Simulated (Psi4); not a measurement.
Frequency calculation of CH2Se

- system: CH2Se
- method: wB97X-D/6-31G*, RKS (Psi4 1.11)

The geometry was optimised with wB97X-D/6-31G*.

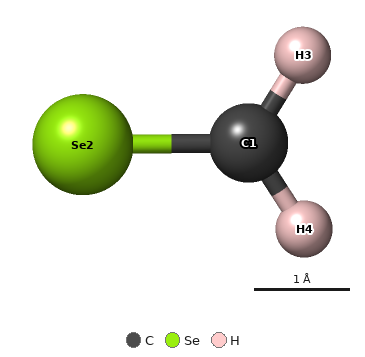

**Figure 1.** The structure as given in the input (ball-and-stick view, seen at a tilt; atoms are numbered from 1 in the order of the input).

Input file (ch2se_ase.py):
```python
import numpy as np
from ase.calculators.psi4 import Psi4
from ase.io import read
from ase.vibrations import Vibrations

a = read('ch2se.xyz')
calc = Psi4(atoms=a, method='wb97x-d', basis='6-31G*', memory='1600MB', num_threads=1, charge=0, multiplicity=1, label='psi4-calc', reference='rks')
calc.psi4.set_options({'df_basis_scf': 'def2-universal-jkfit'})
a.calc = calc

vib = Vibrations(a, delta=0.02)
vib.run()
vib.summary()
```

File ch2se.xyz:
```
4
CH2Se
C     -0.123842    -0.032841    -0.064119
Se     1.409680     0.271940     0.713753
H     -0.606027    -1.007824    -0.017640
H     -0.655358     0.735260    -0.624720
```

Run on 1 thread of Intel Xeon (Granite Rapids), 12 GiB of memory available, shared host.

Launched with:
```bash
python ch2se_ase.py
```

Output:
```
gradient() will perform analytic gradient computation.

   => Loading Basis Set <=

    Name: 6-31G*
    Role: ORBITAL
    Keyword: BASIS

   => WB97X-D: Empirical Dispersion <=

    Chai and Head-Gordon Dispersion Correction

        s6 =       1.000000

         ---------------------------------------------------------
                                   SCF
                              RKS Reference
                        1 Threads,   1525 MiB Core
         ---------------------------------------------------------

  ==> Geometry <==

    Molecular point group: c1
    Full point group: C1

    Geometry (in Angstrom), charge = 0, multiplicity = 1:

       Center              X                  Y                   Z               Mass
    ------------   -----------------  -----------------  -----------------  -----------------
         C           -1.293828394346    -0.257084831460    -0.656503888934    12.000000000000
         SE           0.239693605654     0.047696168540     0.121368111066    79.916521800000
         H           -1.776013394346    -1.232067831460    -0.610024888934     1.007825032230
         H           -1.825344394346     0.511016168540    -1.197104888934     1.007825032230

  Running in c1 symmetry.

  Rotational constants: A =      9.88075  B =      0.41679  C =      0.39992 [cm^-1]
  Rotational constants: A = 296217.56813  B =  12494.95950  C =  11989.28523 [MHz]
  Nuclear repulsion =   82.383214722016390

  Charge       = 0
  Multiplicity = 1
  Electrons    = 42
  Nalpha       = 21
  Nbeta        = 21

  ==> Algorithm <==

  SCF Algorithm Type is DF.
  DIIS enabled.
  MOM disabled.
  Fractional occupation disabled.
  Guess Type is SAD.
  Energy threshold   = 1.00e-08
  Density threshold  = 1.00e-08
  Integral threshold = 1.00e-12

  ==> Primary Basis <==

  Basis Set: 6-31G*
    Blend: 6-31G*
    Number of shells: 22
    Number of basis functions: 54
    Number of Cartesian functions: 54
    Spherical Harmonics?: false
    Max angular momentum: 2

  ==> DFT Potential <==

   => LibXC <=

    Version 7.1.2

   => Composite Functional: WB97X-D <=

    wB97X-D Hyb-GGA Exchange-Correlation Functional

    Deriv               =              1
    GGA                 =           TRUE
    Meta                =          FALSE

    Exchange Hybrid     =           TRUE
    MP2 Hybrid          =          FALSE

   => Exchange-Correlation Functionals <=

    1.0000   wB97X-D range-separated functional

   => Exact (HF) Exchange <=

    0.7780            HF,LR [omega = 0.2000]
    0.2220               HF

   => LibXC Density Thresholds  <==

    XC_HYB_GGA_XC_WB97X_D:  1.00E-14

   => Molecular Quadrature <=

    Radial Scheme          =       TREUTLER
    Pruning Scheme         =           NONE
    Nuclear Scheme         =       TREUTLER

    Blocking Scheme        =         OCTREE
    BS radius alpha        =              1
    Pruning alpha          =              1
    Radial Points          =             75
    Spherical Points       =            302
    Total Points           =          86359
    Total Blocks           =            710
    Max Points             =            255
    Max Functions          =             54
    Weights Tolerance      =       1.00E-15

   => Loading Basis Set <=

    Name: DEF2-UNIVERSAL-JKFIT
    Role: JKFIT
    Keyword: DF_BASIS_SCF

  ==> Integral Setup <==

  DFHelper Memory: AOs need 0.036 GiB; user supplied 1.017 GiB.
  SCF_SUBTYPE=INCORE selected. In-core MEM_DF algorithm will be used.
  Using in-core AOs.

  ==> MemDFJK: Density-Fitted J/K Matrices <==

    J tasked:                   Yes
    K tasked:                   Yes
    wK tasked:                  Yes
    Omega:                2.000E-01
    Memory [MiB]:              1041
    Algorithm:                 Core
    Schwarz Cutoff:           1E-12
    Mask sparsity (%):       0.1372
    Fitting Condition:        1E-10

   => Auxiliary Basis Set <=

  Basis Set: DEF2-UNIVERSAL-JKFIT
    Blend: DEF2-UNIVERSAL-JKFIT
    Number of shells: 97
    Number of basis functions: 500
    Number of Cartesian functions: 500
    Spherical Harmonics?: false
    Max angular momentum: 5

  Cached 100.0% of DFT collocation blocks in 0.101 [GiB].

  Minimum eigenvalue in the overlap matrix is 6.7779233586E-04.
  Reciprocal condition number of the overlap matrix is 1.1473880334E-04.
    Using symmetric orthogonalization.

  ==> Pre-Iterations <==

  SCF Guess: Superposition of Atomic Densities via on-the-fly atomic UHF (no occupation information).

   -------------------------
    Irrep   Nso     Nmo
   -------------------------
     A         54      54
   -------------------------
    Total      54      54
   -------------------------

  ==> Iterations <==

                           Total Energy        Delta E     RMS |[F,P]|

   @DF-RKS iter SAD: -2437.65045677492844   -2.43765e+03   0.00000e+00
   @DF-RKS iter   1: -2439.86342414549608   -2.21297e+00   4.13040e-02 ADIIS/DIIS
   @DF-RKS iter   2: -2439.87716709426240   -1.37429e-02   4.11644e-02 ADIIS/DIIS
   @DF-RKS iter   3: -2440.55532746710969   -6.78160e-01   3.24955e-03 ADIIS/DIIS
   @DF-RKS iter   4: -2440.56741663625598   -1.20892e-02   1.84158e-03 ADIIS/DIIS
   @DF-RKS iter   5: -2440.57288413772631   -5.46750e-03   6.50732e-05 DIIS
   @DF-RKS iter   6: -2440.57289591602557   -1.17783e-05   2.06066e-05 DIIS
   @DF-RKS iter   7: -2440.57289713867704   -1.22265e-06   3.17158e-06 DIIS
   @DF-RKS iter   8: -2440.57289718354650   -4.48695e-08   1.00722e-06 DIIS
   @DF-RKS iter   9: -2440.57289718596667   -2.42017e-09   2.24440e-07 DIIS
   @DF-RKS iter  10: -2440.57289718612992   -1.63254e-10   6.33041e-08 DIIS
   @DF-RKS iter  11: -2440.57289718614857   -1.86446e-11   7.37286e-09 DIIS
  Energy and wave function converged.

  ==> Post-Iterations <==

   Electrons on quadrature grid:
      Ntotal   =   41.9999975057 ; deviation = -2.494e-06

    Orbital Energies [Eh]
    ---------------------

    Doubly Occupied:

       1A   -454.164949     2A    -58.264876     3A    -52.298107
       4A    -52.297141     5A    -52.294080     6A    -10.371962
       7A     -7.949395     8A     -5.886323     9A     -5.884583
      10A     -5.872380    11A     -2.210985    12A     -2.209758
      13A     -2.199920    14A     -2.198637    15A     -2.196016
      16A     -0.870735    17A     -0.694978    18A     -0.549375
      19A     -0.460755    20A     -0.377455    21A     -0.299647

    Virtual:

      22A     -0.027795    23A      0.133128    24A      0.218507
      25A      0.223527    26A      0.253386    27A      0.359776
      28A      0.392170    29A      0.406310    30A      0.566501
      31A      0.585407    32A      0.639880    33A      0.644493
      34A      0.655853    35A      0.697233    36A      0.915292
      37A      0.934977    38A      1.007762    39A      1.041724
      40A      1.051058    41A      1.630553    42A      1.712230
      43A      1.875971    44A      2.108060    45A      2.252704
      46A      2.281221    47A      4.142226    48A      4.341374
      49A      4.345400    50A      4.407857    51A      4.462250
      52A      4.554579    53A      5.527076    54A     89.777854

    Final Occupation by Irrep:
              A
    DOCC [    21 ]
    NA   [    21 ]
    NB   [    21 ]

  @DF-RKS Final Energy: -2440.57289718614857

   => Energetics <=

    Nuclear Repulsion Energy =             82.3832147220163904
    One-Electron Energy =               -3559.1482108949280700
    Two-Electron Energy =                1105.6134292802105392
    DFT Exchange-Correlation Energy =     -69.4210538147435301
    Empirical Dispersion Energy =          -0.0002764787035606
    VV10 Nonlocal Energy =                  0.0000000000000000
    Total Energy =                      -2440.5728971861485661

Computation Completed

Properties will be evaluated at   0.000000,   0.000000,   0.000000 [a0]

Properties computed using the SCF density matrix

 Multipole Moments:

 ------------------------------------------------------------------------------------
     Multipole            Electronic (a.u.)      Nuclear  (a.u.)        Total (a.u.)
 ------------------------------------------------------------------------------------

 L = 1.  Multiply by 2.5417464519 to convert [e a0] to [Debye]
 Dipole X            :          5.4817566           -6.0749887           -0.5932321
 Dipole Y            :          1.0963716           -1.2129980           -0.1166264
 Dipole Z            :          2.7655397           -3.0606710           -0.2951313
 Magnitude           :                                                    0.6727767

 ------------------------------------------------------------------------------------

	total time  =          2 seconds =       0.03 minutes

         ------------------------------------------------------------
                                   SCF GRAD
         ------------------------------------------------------------

  ==> Geometry <==

    Molecular point group: c1
    Full point group: C1

    Geometry (in Angstrom), charge = 0, multiplicity = 1:

       Center              X                  Y                   Z               Mass
    ------------   -----------------  -----------------  -----------------  -----------------
         C           -1.293828394346    -0.257084831460    -0.656503888934    12.000000000000
         SE           0.239693605654     0.047696168540     0.121368111066    79.916521800000
         H           -1.776013394346    -1.232067831460    -0.610024888934     1.007825032230
         H           -1.825344394346     0.511016168540    -1.197104888934     1.007825032230

  Nuclear repulsion =   82.383214722016390

  ==> Basis Set <==

  Basis Set: 6-31G*
    Blend: 6-31G*
    Number of shells: 22
    Number of basis functions: 54
    Number of Cartesian functions: 54
    Spherical Harmonics?: false
    Max angular momentum: 2

  ==> DFJKGrad: Density-Fitted SCF Gradients <==

    Gradient:                    1
    J tasked:                  Yes
    K tasked:                  Yes
    wK tasked:                 Yes
    Omega:               2.000E-01
    Integrals threads:           1
    Memory [MiB]:             1144
    Schwarz Cutoff:          1E-12
    Fitting Condition:       1E-10

   => Auxiliary Basis Set <=

  Basis Set: DEF2-UNIVERSAL-JKFIT
    Blend: DEF2-UNIVERSAL-JKFIT
    Number of shells: 97
    Number of basis functions: 500
    Number of Cartesian functions: 500
    Spherical Harmonics?: false
    Max angular momentum: 5

  ==> DFT Potential <==

   => LibXC <=

    Version 7.1.2

   => Composite Functional: WB97X-D <=

    wB97X-D Hyb-GGA Exchange-Correlation Functional

    Deriv               =              1
    GGA                 =           TRUE
    Meta                =          FALSE

    Exchange Hybrid     =           TRUE
    MP2 Hybrid          =          FALSE

   => Exchange-Correlation Functionals <=

    1.0000   wB97X-D range-separated functional

   => Exact (HF) Exchange <=

    0.7780            HF,LR [omega = 0.2000]
    0.2220               HF

   => LibXC Density Thresholds  <==

    XC_HYB_GGA_XC_WB97X_D:  1.00E-14

   => Molecular Quadrature <=

    Radial Scheme          =       TREUTLER
    Pruning Scheme         =           NONE
    Nuclear Scheme         =       TREUTLER

    Blocking Scheme        =         OCTREE
    BS radius alpha        =              1
    Pruning alpha          =              1
    Radial Points          =             75
    Spherical Points       =            302
    Total Points           =          86359
    Total Blocks           =            710
    Max Points             =            255
    Max Functions          =             54
    Weights Tolerance      =       1.00E-15

  -Total Gradient:
     Atom            X                  Y                   Z
    ------   -----------------  -----------------  -----------------
       1       -0.002975195963     0.004682616715    -0.004459431860
       2        0.000102444695    -0.000072248097     0.000408048322
       3       -0.000185616475     0.000151201241     0.000364123549
       4        0.002807094752    -0.004798547909     0.003610642423

	total time  =          0 seconds =       0.00 minutes
```

Standard output:
```
---------------------
  #    meV     cm^-1
---------------------
  0    5.8i     46.8i
  1    0.2i      1.9i
  2    0.4       3.2
  3    0.6       5.0
  4    2.6      20.9
  5    3.9      31.1
  6  113.5     915.4
  7  118.2     953.3
  8  124.3    1002.6
  9  186.8    1506.7
 10  389.8    3144.1
 11  402.1    3243.4
---------------------
Zero-point energy: 0.671 eV
```

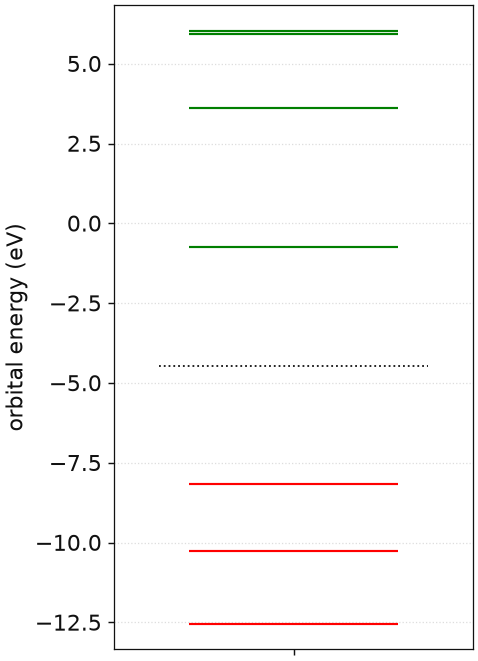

**Figure 2.** Orbital energies near the frontier; the dotted line parts filled from empty levels, and levels within 0.02 eV of each other stand side by side. Highest filled −8.15 eV, lowest empty −0.76 eV, 7.39 eV apart.

Results in brief:

- outcome: converged
- total energy: −2440.572958 hartree
- dispersion energy: −0.000280 hartree
- basis functions: 54
- HOMO: −8.15 eV
- LUMO: −0.76 eV
- dipole moment: 1.71 D
- wall time: 55 s
- peak memory: 0.7 GiB
